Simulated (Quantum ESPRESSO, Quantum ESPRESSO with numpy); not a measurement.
## AlGa3N4 (ordered alloy, x = 0.75, cubic ordering, run in its primitive cell, cell built by hand): Seebeck coefficient, 600 K against p-type doping, fitted and tested on a withheld row

The structure was built from a prototype and need not be the compound's stable phase.

System: AlGa3N4 (ordered alloy, x = 0.75, cubic ordering, run in its primitive cell, cell built by hand), 3 Ga, 1 Al and 4 N in the cell, space group P-43m. Cell as run: a = 4.467, b = 4.467, c = 4.467 Å, angles 90.0, 90.0, 90.0°, 8 atoms.

Method: DFT PBEsol, scalar-relativistic, plane waves, GBRV ultrasoft pseudopotentials (Quantum ESPRESSO 7.5). Settings shared by all rows: cutoff 45 Ry. The valence top is 3-fold degenerate, so holes have several branches whose masses depend on direction. Spin–orbit coupling, left out here, would split a branch off, which lowers the hole density of states and the p-type Seebeck coefficient. Semilocal functionals usually give gaps that are too small, and light masses that are too light along with them. Spin–orbit coupling is left out, which can shift and split bands of the heavier elements.

Mean of the diagonal.

Results; the value marked ? is withheld:

```tsv
p-type doping (cm⁻³)	Seebeck coefficient, 600 K (μV/K)
1.000e17	?
1.000e18	761.4
3.000e18	666.8
1.000e19	563.1
3.000e19	468.6
1.000e20	365.3
3.000e20	272.1
1.000e21	173.2
```

Q: Fit the rows given and predict the Seebeck coefficient, 600 K at p-type doping = 1.000e17 cm⁻³.

**Law.** For a non-degenerate semiconductor the Seebeck coefficient moves by (k/e) ln 10 = 198 μV/K for each decade of carriers, a straight line in log10 n. Only rows with |S| over 200 μV/K (a picked bound, near the onset of degeneracy) and past any maximum of |S| are used. In symbols, S = c0 + c1 log10 n, with Seebeck coefficient, 600 K in μV/K.

**Fit.** Least squares on 6 rows: the means are 19.2385 for log10 n and 516.217 for the value; the sums about the means are Sxx = 4.34129 and Sxy = -858.129. So c1 = Sxy/Sxx = -197.667 and c0 = 516.217 − c1 × 19.2385 = 4319.02.

```tsv
p-type doping (cm⁻³)	log10 n	computed	fit	computed − fit
1.000e18	18	761.4	761.01	0.39
3.000e18	18.477	666.8	666.73	0.07
1.000e19	19	563.1	563.35	-0.25
3.000e19	19.477	468.6	469.06	-0.46
1.000e20	20	365.3	365.68	-0.38
3.000e20	20.477	272.1	271.39	0.71
```

The slope is -198 μV/K a decade, 100 % of the non-degenerate 198.

**Prediction.** At p-type doping = 1.000e17 cm⁻³, log10 n = 17, so the law predicts 958.68 μV/K. The computed value is 959.8 μV/K, 1.12 above the prediction (0.1 % of it). The row lies beyond the fitted rows, so this is an extrapolation. The miss is 2.6 times the rms residual of the fit, 0.42.

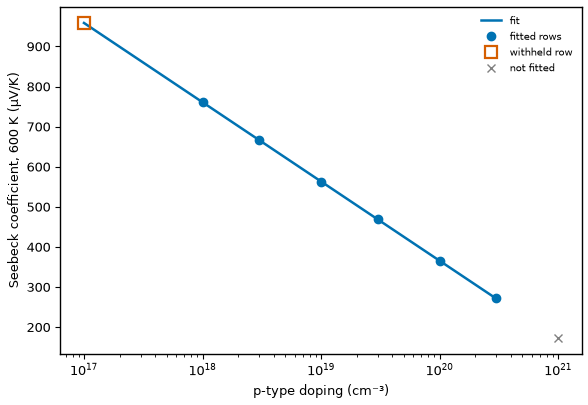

The rows, the fitted law and the withheld row.

Measured cost of this study's runs, whether or not they are used above (Quantum ESPRESSO's pw.x, PBEsol, AlGa3N4, 8 atoms, cutoff 45 Ry), all on 4 MPI ranks of Arm Neoverse V2, shared host:

| run | k-mesh | dense mesh | runs | wall time |
| --- | --- | --- | --- | --- |
| SCF | 4×4×4 | – | 1 | 9.7 s |
| cell relaxation | 6×6×6 | – | 1 | 76 s |
| SCF | 6×6×6 | – | 1 | 18 s |
| states at fixed density | 12×12×12 | 12×12×12 | 1 | 46 s |
| bands at fixed density | – | – | 2 | 28 to 62 s each |

Each time is that of one step. Some steps read the files of earlier runs, which need not all be listed here.

[Launcher and loader lines and one remark on files are left out of these logs.]

[Logs are printed without paths, hosts, clocks, repeated set-up lines and the standing remarks that a program may print on its own settings, such as how far it seeks lower states.]

[Hosts, paths, dates, database ids (printed as entryN), source tags and the programs' standing remarks are cut or masked in the printed files.]
